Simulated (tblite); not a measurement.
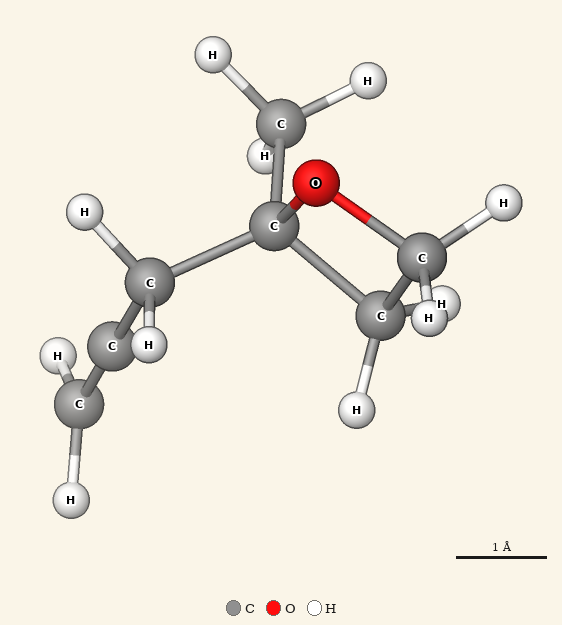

*The starting structure (ball-and-stick view, seen at a tilt).*

Bond lengths as drawn: C–C 1.32 to 1.55 Å, C–H 1.07 to 1.11 Å and C–O 1.45 Å.

**C₇H₁₁O: geometry relaxation (part 1 of 2)**

- system: C₇H₁₁O, multiplicity 2
- method: GFN2-xTB geometry optimisation, gas phase (tblite 0.8.0)

It belongs to a series of runs on one base structure; here: H removed from sp2 C.

## The program's output
```
step      E/eV     max force
  0    -667.04713    2.456
  1    -667.09522    2.399
  2    -667.12646    0.296
  3    -667.13388    0.205
  4    -667.14653    0.158
  5    -667.14964    0.131
  6    -667.15346    0.118
  7    -667.15554    0.116
  8    -667.15730    0.099
  9    -667.15858    0.095
 10    -667.15988    0.083
 11    -667.16109    0.098
 12    -667.16246    0.107
 13    -667.16453    0.145
 14    -667.16861    0.253
 15    -667.17663    0.373
 16    -667.18537    0.399
 17    -667.19695    0.270
 18    -667.20732    0.174
 19    -667.21235    0.162
 20    -667.21836    0.173
 21    -667.22317    0.165
 22    -667.22731    0.197
 23    -667.23149    0.187
 24    -667.23587    0.142
 25    -667.24139    0.111
 26    -667.24376    0.117
 27    -667.24730    0.120
 28    -667.25044    0.128
 29    -667.25399    0.166
 30    -667.25650    0.119
 31    -667.25823    0.106
 32    -667.25978    0.099
 33    -667.26167    0.137
 34    -667.26391    0.163
 35    -667.26633    0.132
 36    -667.26875    0.124
 37    -667.27118    0.123
 38    -667.27371    0.168
 39    -667.27605    0.161
 40    -667.27816    0.094
 41    -667.27968    0.089
 42    -667.28059    0.066
 43    -667.28112    0.063
 44    -667.28158    0.054
 45    -667.28195    0.054
 46    -667.28235    0.050
 47    -667.28277    0.050
 48    -667.28321    0.052
 49    -667.28366    0.050
 50    -667.28412    0.051
 51    -667.28454    0.048
 52    -667.28488    0.038
 53    -667.28514    0.039
 54    -667.28537    0.038
 55    -667.28561    0.043
 56    -667.28584    0.032
 57    -667.28604    0.033
 58    -667.28622    0.038
 59    -667.28642    0.041
 60    -667.28666    0.044
 61    -667.28690    0.039
 62    -667.28712    0.056
 63    -667.28736    0.065
 64    -667.28766    0.056
 65    -667.28801    0.056
 66    -667.28838    0.044
 67    -667.28877    0.065
 68    -667.28925    0.081
 69    -667.28993    0.079
 70    -667.29085    0.092
 71    -667.29196    0.096
 72    -667.29325    0.086
 73    -667.29461    0.079
 74    -667.29587    0.156
 75    -667.29632    0.086
 76    -667.29706    0.074
 77    -667.29738    0.051
 78    -667.29758    0.035
 79    -667.29769    0.031
 80    -667.29777    0.030
 81    -667.29787    0.019
 82    -667.29796    0.022
 83    -667.29805    0.030
 84    -667.29812    0.024
 85    -667.29817    0.012
 86    -667.29819    0.010
```

## Trajectory as extended XYZ (Å, eV, eV/Å), 25 of the 87 frames kept, from step=0 to step=86
```
19
Properties=species:S:1:pos:R:3:forces:R:3 step=0 energy=-667.04713
C     3.0764   -0.0536   -0.2984   -2.2940   0.7190  -0.5010
C     1.8442    0.2450   -0.6496    1.0340  -0.2190   0.4710
C     0.4774    0.5693   -1.0313    0.7480  -0.0230  -0.0140
C    -0.5413    0.2855    0.0741   -0.3270  -0.1800   0.4820
C    -0.3925    1.1863    1.3070    0.4200   0.4950  -0.2060
C    -0.7670   -1.2146    0.4092    0.2940   0.0580   0.5810
C    -2.1960   -0.9685   -0.0438   -0.2430   0.3700  -0.1250
O    -1.8935    0.3905   -0.4322   -0.0610  -0.6980   0.0840
H     3.5944    0.5352    0.4497    0.2620  -0.1370   0.0370
H     3.5876   -0.8783   -0.7602    0.4200  -0.1990   0.0100
H     0.2070   -0.0025   -1.9353   -0.1960  -0.0340   0.1070
H     0.4099    1.6281   -1.3149    0.0070  -0.0050   0.0680
H     0.5519    1.0089    1.8260   -0.0250  -0.0540  -0.2360
H    -1.1928    1.0198    2.0206   -0.1450  -0.1250  -0.1220
H    -0.4280    2.2515    1.0087    0.0120  -0.5680   0.0650
H    -0.6569   -1.4919    1.4758    0.0300   0.2140  -0.5830
H    -0.2122   -1.9234   -0.2075    0.0010   0.1890   0.0720
H    -2.5289   -1.5820   -0.8886   -0.0660   0.1700   0.0440
H    -2.9494   -0.9960    0.7596    0.1270   0.0260  -0.2340
19
Properties=species:S:1:pos:R:3:forces:R:3 step=4 energy=-667.14653
C     3.0372   -0.0428   -0.3074    0.0050   0.0290   0.0530
C     1.8323    0.2531   -0.6362   -0.0540   0.0460   0.0940
C     0.4855    0.5679   -1.0253   -0.0060  -0.0130   0.0530
C    -0.5435    0.2818    0.0880   -0.1060  -0.0260  -0.0590
C    -0.3832    1.1889    1.3042    0.1030   0.0440  -0.1100
C    -0.7641   -1.2079    0.4192    0.0960  -0.0350   0.1200
C    -2.1950   -0.9688   -0.0444   -0.0650   0.0700  -0.0390
O    -1.8896    0.3685   -0.4337   -0.0290   0.0670  -0.0330
H     3.6043    0.5145    0.4408    0.0320  -0.0310   0.0240
H     3.6019   -0.8663   -0.7455    0.0370  -0.0230  -0.0300
H     0.1928   -0.0049   -1.9211   -0.1210  -0.0500   0.0430
H     0.4142    1.6250   -1.3069   -0.0220   0.0510   0.0340
H     0.5609    1.0032    1.8082    0.0750  -0.0510  -0.0780
H    -1.1943    1.0131    2.0035   -0.0680  -0.0680   0.0250
H    -0.4258    2.2342    1.0033    0.0270  -0.0460  -0.0500
H    -0.6498   -1.4821    1.4632    0.0470   0.0340   0.0590
H    -0.2092   -1.9044   -0.2003    0.1170   0.0220  -0.0510
H    -2.5358   -1.5705   -0.8886   -0.0330  -0.0220  -0.0550
H    -2.9486   -0.9933    0.7481   -0.0320   0.0030   0.0020
19
Properties=species:S:1:pos:R:3:forces:R:3 step=7 energy=-667.15554
C     3.0314   -0.0412   -0.3052    0.0480  -0.0250   0.0340
C     1.8239    0.2614   -0.6192    0.0320   0.0160   0.0670
C     0.4788    0.5673   -1.0201    0.0390  -0.0010  -0.0310
C    -0.5498    0.2808    0.0864    0.0000   0.0260   0.0070
C    -0.3776    1.1861    1.2982   -0.0430  -0.0080   0.0170
C    -0.7605   -1.2073    0.4246   -0.0520   0.0020  -0.0550
C    -2.1964   -0.9678   -0.0469   -0.0070  -0.0090  -0.0090
O    -1.8910    0.3695   -0.4381   -0.0600  -0.0040   0.0200
H     3.6106    0.5034    0.4404    0.0040   0.0490   0.0860
H     3.6071   -0.8599   -0.7421   -0.0660  -0.0340  -0.0890
H     0.1750   -0.0105   -1.9098   -0.0180  -0.0120   0.0080
H     0.4131    1.6270   -1.2995   -0.0510  -0.0140   0.0070
H     0.5730    0.9951    1.7916   -0.0190  -0.0290  -0.0660
H    -1.1951    1.0050    1.9954    0.0870   0.0020   0.0100
H    -0.4214    2.2283    0.9935    0.0270   0.0160  -0.0230
H    -0.6411   -1.4758    1.4703    0.0100   0.0210   0.0010
H    -0.1956   -1.8932   -0.2009    0.0440   0.0100   0.0180
H    -2.5414   -1.5676   -0.8936    0.0260  -0.0100   0.0060
H    -2.9528   -0.9915    0.7441   -0.0010   0.0040  -0.0070
19
Properties=species:S:1:pos:R:3:forces:R:3 step=11 energy=-667.16109
C     3.0349   -0.0423   -0.2961   -0.0570   0.0240   0.0000
C     1.8249    0.2716   -0.5971   -0.0340   0.0630   0.0110
C     0.4800    0.5654   -1.0182   -0.0280  -0.0080   0.0330
C    -0.5558    0.2826    0.0839   -0.0200  -0.0100  -0.0140
C    -0.3772    1.1856    1.2925    0.0370   0.0140  -0.0210
C    -0.7633   -1.2051    0.4215    0.0400   0.0150   0.0250
C    -2.1990   -0.9695   -0.0493    0.0030  -0.0040  -0.0010
O    -1.9000    0.3701   -0.4368    0.0250  -0.0010  -0.0180
H     3.6136    0.5020    0.4546   -0.0070  -0.0830  -0.0170
H     3.5954   -0.8610   -0.7573   -0.0370   0.0440   0.0040
H     0.1662   -0.0161   -1.9026    0.0970  -0.0110  -0.0060
H     0.4032    1.6247   -1.2956    0.0070  -0.0220  -0.0280
H     0.5778    0.9847    1.7695    0.0410  -0.0040  -0.0090
H    -1.1822    1.0015    1.9985    0.0010   0.0300   0.0530
H    -0.4142    2.2277    0.9852   -0.0050   0.0070   0.0190
H    -0.6367   -1.4670    1.4692   -0.0320   0.0080  -0.0200
H    -0.1820   -1.8846   -0.1969   -0.0300  -0.0060  -0.0010
H    -2.5396   -1.5694   -0.8965    0.0040  -0.0220  -0.0130
H    -2.9558   -0.9914    0.7407   -0.0050  -0.0350   0.0020
19
Properties=species:S:1:pos:R:3:forces:R:3 step=14 energy=-667.16861
C     3.0236   -0.0389   -0.2837   -0.0400  -0.0050  -0.0460
C     1.8168    0.3072   -0.5584   -0.0520   0.1030   0.0850
C     0.4753    0.5613   -1.0095    0.0070   0.0670  -0.1060
C    -0.5660    0.2846    0.0804   -0.0340   0.0400   0.0120
C    -0.3705    1.1869    1.2838    0.0140   0.0060   0.0900
C    -0.7636   -1.1960    0.4177   -0.0280  -0.1030   0.0470
C    -2.1994   -0.9775   -0.0524   -0.0380   0.0690  -0.0630
O    -1.9078    0.3656   -0.4383   -0.0690   0.0460  -0.0650
H     3.6161    0.4755    0.4727    0.0290  -0.0730   0.0120
H     3.5633   -0.8486   -0.7806    0.0190  -0.0060  -0.0110
H     0.1851   -0.0280   -1.8939    0.0860  -0.0910  -0.0460
H     0.3890    1.6129   -1.2992   -0.0040   0.0980  -0.0680
H     0.5944    0.9684    1.7313    0.0690   0.0550   0.0400
H    -1.1552    1.0076    2.0162    0.0120   0.0340  -0.0250
H    -0.4042    2.2295    0.9789   -0.0060   0.0100   0.0300
H    -0.6403   -1.4510    1.4597   -0.0050  -0.0610   0.2450
H    -0.1726   -1.8719   -0.1877    0.0250  -0.1010  -0.1180
H    -2.5337   -1.5769   -0.9019    0.0000  -0.0350  -0.0180
H    -2.9600   -1.0015    0.7340    0.0140  -0.0530   0.0070
19
Properties=species:S:1:pos:R:3:forces:R:3 step=18 energy=-667.20732
C     2.9737   -0.0243   -0.2606    0.0670  -0.0250  -0.0150
C     1.7858    0.4398   -0.4331    0.0370   0.0680   0.1040
C     0.4673    0.5683   -1.0078    0.0460   0.0980  -0.0090
C    -0.5959    0.2951    0.0720    0.0860  -0.0530  -0.0170
C    -0.3442    1.1958    1.2783   -0.0130  -0.0280  -0.0950
C    -0.7706   -1.1911    0.4197   -0.0410  -0.0170   0.0210
C    -2.2054   -0.9928   -0.0718    0.0180  -0.0590   0.0280
O    -1.9372    0.3580   -0.4518    0.0410  -0.0450   0.1280
H     3.6205    0.3661    0.5181    0.0370  -0.0070   0.0280
H     3.4562   -0.8047   -0.8521   -0.0480  -0.0640  -0.1070
H     0.2990   -0.0823   -1.8829   -0.0260  -0.0390   0.1170
H     0.3457    1.6000   -1.3447   -0.0810   0.0940  -0.1220
H     0.6524    0.9476    1.6429   -0.0460   0.1480   0.0780
H    -1.0716    1.0440    2.0728   -0.0420  -0.1080  -0.1130
H    -0.3793    2.2413    0.9822    0.0360  -0.0060  -0.0030
H    -0.6664   -1.4244    1.4757    0.0210  -0.0750  -0.0240
H    -0.1630   -1.8657   -0.1825   -0.0650   0.0240   0.0920
H    -2.5115   -1.6104   -0.9203   -0.0150   0.0550  -0.0270
H    -2.9654   -1.0510    0.7149   -0.0140   0.0390  -0.0630
19
Properties=species:S:1:pos:R:3:forces:R:3 step=22 energy=-667.22731
C     2.9741   -0.0238   -0.2661    0.0220  -0.0100   0.0100
C     1.7929    0.4708   -0.4108   -0.0250   0.1470  -0.0760
C     0.4781    0.5895   -1.0107   -0.0230  -0.1080   0.0790
C    -0.5811    0.2889    0.0715   -0.0260   0.0590   0.0580
C    -0.3424    1.1955    1.2716    0.0230   0.0570   0.0840
C    -0.7736   -1.1976    0.4284    0.0820   0.0220  -0.0250
C    -2.2026   -0.9997   -0.0695   -0.0110   0.0900   0.0030
O    -1.9299    0.3533   -0.4330    0.0120   0.0850  -0.0740
H     3.6280    0.3438    0.5186    0.0590  -0.0610  -0.0300
H     3.4316   -0.8085   -0.8769   -0.0810   0.0220  -0.0360
H     0.3227   -0.0953   -1.8603    0.0330   0.0100   0.0100
H     0.3279    1.6143   -1.3807   -0.0010  -0.1820   0.0760
H     0.6498    0.9852    1.6645    0.0270  -0.0280   0.0380
H    -1.0784    1.0273    2.0513   -0.0970  -0.0490  -0.0160
H    -0.3757    2.2429    0.9851   -0.0820   0.0080  -0.0850
H    -0.6694   -1.4447    1.4815    0.0110   0.0240  -0.0120
H    -0.1794   -1.8763   -0.1711    0.0980  -0.1050  -0.0360
H    -2.5107   -1.6033   -0.9286    0.0410   0.0350   0.0030
H    -2.9716   -1.0531    0.7043   -0.0630  -0.0150   0.0300
19
Properties=species:S:1:pos:R:3:forces:R:3 step=25 energy=-667.24139
C     2.9612   -0.0176   -0.2629    0.0350  -0.0130  -0.0280
C     1.7969    0.5228   -0.3898    0.0090   0.0000   0.0390
C     0.4820    0.5887   -0.9984    0.0430  -0.0130  -0.0510
C    -0.5781    0.2922    0.0774    0.0350  -0.0440   0.0090
C    -0.3367    1.2025    1.2757   -0.0610  -0.0380   0.0180
C    -0.7676   -1.1956    0.4277   -0.0800  -0.0750  -0.0050
C    -2.2008   -0.9970   -0.0697    0.0140   0.0530  -0.0370
O    -1.9260    0.3579   -0.4310    0.0110   0.0350   0.0200
H     3.6396    0.3018    0.5192    0.0600   0.0030  -0.0320
H     3.3823   -0.7954   -0.9068   -0.0680  -0.0080  -0.0330
H     0.3617   -0.1091   -1.8390    0.0010  -0.1100  -0.0150
H     0.3091    1.5923   -1.3977   -0.0390   0.0320   0.0500
H     0.6602    0.9987    1.6652   -0.0590  -0.0070   0.0300
H    -1.0795    1.0178    2.0466   -0.0220   0.0440   0.0160
H    -0.3810    2.2466    0.9753   -0.0840  -0.0250  -0.0040
H    -0.6738   -1.4462    1.4793    0.0370   0.0340   0.0640
H    -0.1761   -1.8899   -0.1633    0.0430   0.0430  -0.0190
H    -2.5001   -1.5978   -0.9352    0.0400   0.0500   0.0170
H    -2.9831   -1.0633    0.6964    0.0860   0.0410  -0.0390
19
Properties=species:S:1:pos:R:3:forces:R:3 step=29 energy=-667.25399
C     2.9632   -0.0137   -0.2719   -0.0060   0.0070  -0.0230
C     1.8122    0.5612   -0.3789   -0.0380  -0.0120   0.0640
C     0.4972    0.5847   -0.9942   -0.0440  -0.0280   0.0500
C    -0.5589    0.2828    0.0870   -0.0260   0.0270  -0.0150
C    -0.3479    1.2009    1.2832   -0.0050  -0.0060  -0.0200
C    -0.7676   -1.2069    0.4315    0.1170   0.1110   0.0400
C    -2.1923   -0.9806   -0.0735    0.0390  -0.0710   0.0070
O    -1.9071    0.3728   -0.4194    0.0380  -0.0490  -0.0420
H     3.6697    0.2717    0.4975    0.0410   0.0170  -0.0820
H     3.3260   -0.7957   -0.9414    0.0320  -0.0690  -0.0250
H     0.3936   -0.1422   -1.8155    0.0310   0.0030   0.0150
H     0.2842    1.5771   -1.4033    0.0160  -0.0190   0.0030
H     0.6423    1.0258    1.7005   -0.0430  -0.0110   0.0190
H    -1.1089    1.0084    2.0332   -0.0150   0.0400   0.0610
H    -0.4158    2.2396    0.9649   -0.0410  -0.0470   0.0320
H    -0.6681   -1.4503    1.4874   -0.0320   0.0120  -0.0420
H    -0.1704   -1.9002   -0.1584   -0.0400   0.0540   0.0150
H    -2.4835   -1.5723   -0.9430   -0.0200  -0.0100  -0.0970
H    -2.9777   -1.0538    0.6834   -0.0050   0.0510   0.0400
19
Properties=species:S:1:pos:R:3:forces:R:3 step=32 energy=-667.25978
C     2.9663   -0.0139   -0.2814    0.0010  -0.0350  -0.0400
C     1.8132    0.5598   -0.3751    0.0450  -0.0140   0.0540
C     0.4983    0.5776   -0.9898    0.0280   0.0340   0.0360
C    -0.5546    0.2818    0.0901   -0.0430   0.0430   0.0190
C    -0.3580    1.1974    1.2877   -0.0310   0.0400   0.0540
C    -0.7599   -1.2016    0.4348   -0.0480  -0.0310  -0.0210
C    -2.1844   -0.9801   -0.0755   -0.0280  -0.0020  -0.0210
O    -1.8965    0.3727   -0.4234   -0.0580  -0.0220  -0.0770
H     3.6859    0.2730    0.4746    0.0290   0.0280  -0.0680
H     3.3188   -0.8056   -0.9479    0.0050  -0.0320  -0.0080
H     0.3998   -0.1524   -1.8107    0.0110   0.0450   0.0520
H     0.2825    1.5705   -1.3960    0.0260  -0.0230  -0.0390
H     0.6263    1.0287    1.7176    0.0070   0.0040   0.0100
H    -1.1237    1.0137    2.0371   -0.0080  -0.0340   0.0040
H    -0.4374    2.2313    0.9659    0.0170   0.0640   0.0070
H    -0.6670   -1.4474    1.4878   -0.0080  -0.0130   0.0350
H    -0.1697   -1.8934   -0.1582    0.0520  -0.0170  -0.0090
H    -2.4798   -1.5626   -0.9527    0.0050  -0.0290   0.0190
H    -2.9697   -1.0403    0.6839   -0.0020  -0.0070  -0.0060
19
Properties=species:S:1:pos:R:3:forces:R:3 step=36 energy=-667.26875
C     2.9785   -0.0247   -0.3085    0.0120   0.0220   0.0200
C     1.8284    0.5624   -0.3553    0.0140   0.0140  -0.0510
C     0.5103    0.5788   -0.9666   -0.0070  -0.0060   0.0140
C    -0.5559    0.2884    0.1008    0.0260  -0.0480  -0.0010
C    -0.3835    1.2056    1.3054   -0.0230  -0.0150  -0.0600
C    -0.7580   -1.2012    0.4381   -0.0300   0.0060   0.0050
C    -2.1791   -0.9791   -0.0843   -0.0080   0.0300  -0.0140
O    -1.8881    0.3688   -0.4460    0.0550   0.0390   0.0540
H     3.7269    0.2791    0.4112    0.0640  -0.0250  -0.0470
H     3.2999   -0.8356   -0.9690   -0.0390   0.0120   0.0090
H     0.4218   -0.1581   -1.7803   -0.0010  -0.0380   0.0240
H     0.2868    1.5558   -1.4037    0.0750   0.0610   0.0510
H     0.5950    1.0475    1.7577   -0.0530   0.0080  -0.0710
H    -1.1589    1.0070    2.0410   -0.0130   0.0140  -0.0060
H    -0.4692    2.2378    0.9743    0.0170   0.0140   0.0730
H    -0.6710   -1.4528    1.4931   -0.0280   0.0050  -0.0550
H    -0.1593   -1.8904   -0.1550   -0.0040   0.0630   0.0430
H    -2.4729   -1.5578   -0.9637   -0.0280  -0.0980   0.0710
H    -2.9615   -1.0223    0.6799   -0.0270  -0.0570  -0.0600
19
Properties=species:S:1:pos:R:3:forces:R:3 step=39 energy=-667.27605
C     2.9876   -0.0302   -0.3273    0.0080   0.0730   0.0280
C     1.8437    0.5741   -0.3364    0.0440  -0.0410  -0.0690
C     0.5207    0.5793   -0.9434    0.0500  -0.0090  -0.0480
C    -0.5570    0.2899    0.1100   -0.0020   0.0870  -0.0480
C    -0.4092    1.2113    1.3128    0.0270   0.0030  -0.0010
C    -0.7647   -1.1996    0.4395    0.1170   0.1020   0.0430
C    -2.1773   -0.9747   -0.0963    0.0180  -0.0680   0.0300
O    -1.8783    0.3699   -0.4608   -0.0460  -0.0240   0.0030
H     3.7752    0.2736    0.3500    0.0150  -0.0330  -0.0350
H     3.2690   -0.8551   -0.9892   -0.0570   0.0200   0.0150
H     0.4438   -0.1715   -1.7464   -0.0010  -0.0050   0.0050
H     0.3021    1.5501   -1.4007    0.0510   0.0130   0.0980
H     0.5657    1.0592    1.7694    0.0360  -0.0130  -0.0050
H    -1.1847    1.0047    2.0462   -0.0280   0.0220  -0.0300
H    -0.4911    2.2481    0.9920   -0.0300  -0.0450   0.0230
H    -0.6800   -1.4527    1.4915   -0.0620  -0.0250   0.0490
H    -0.1449   -1.8746   -0.1450   -0.0360  -0.0150  -0.0210
H    -2.4700   -1.5731   -0.9605   -0.0180  -0.0420  -0.0480
H    -2.9605   -1.0195    0.6638   -0.0870  -0.0010   0.0110
19
Properties=species:S:1:pos:R:3:forces:R:3 step=43 energy=-667.28112
C     2.9979   -0.0289   -0.3388    0.0080  -0.0040  -0.0210
C     1.8552    0.5760   -0.3351    0.0140   0.0030   0.0150
C     0.5301    0.5791   -0.9357   -0.0140   0.0040   0.0160
C    -0.5582    0.2980    0.1106   -0.0030  -0.0410   0.0160
C    -0.4208    1.2148    1.3178    0.0040   0.0030  -0.0120
C    -0.7603   -1.1910    0.4452   -0.0490  -0.0390   0.0070
C    -2.1749   -0.9798   -0.0985   -0.0090   0.0000   0.0060
O    -1.8781    0.3657   -0.4694    0.0090  -0.0200   0.0000
H     3.8063    0.2714    0.3122    0.0140   0.0030   0.0060
H     3.2506   -0.8663   -0.9956   -0.0180  -0.0070  -0.0060
H     0.4515   -0.1777   -1.7322   -0.0070   0.0370  -0.0350
H     0.3209    1.5533   -1.3864    0.0160   0.0220   0.0090
H     0.5533    1.0635    1.7776    0.0000  -0.0130   0.0020
H    -1.2041    1.0055    2.0429    0.0090  -0.0060  -0.0200
H    -0.5073    2.2517    1.0051   -0.0090   0.0200  -0.0160
H    -0.6921   -1.4552    1.4968    0.0010   0.0290   0.0100
H    -0.1425   -1.8668   -0.1419   -0.0170   0.0030   0.0200
H    -2.4690   -1.5858   -0.9606    0.0490   0.0140   0.0100
H    -2.9684   -1.0182    0.6550    0.0050  -0.0080  -0.0080
```

The GFN2-xTB geometry optimisation behind this (19 atoms in its input) took 0.45 s of wall time on one thread of Arm Neoverse V2, with a peak memory of 0.18 GiB. The host was shared with other jobs, which can slow a run.
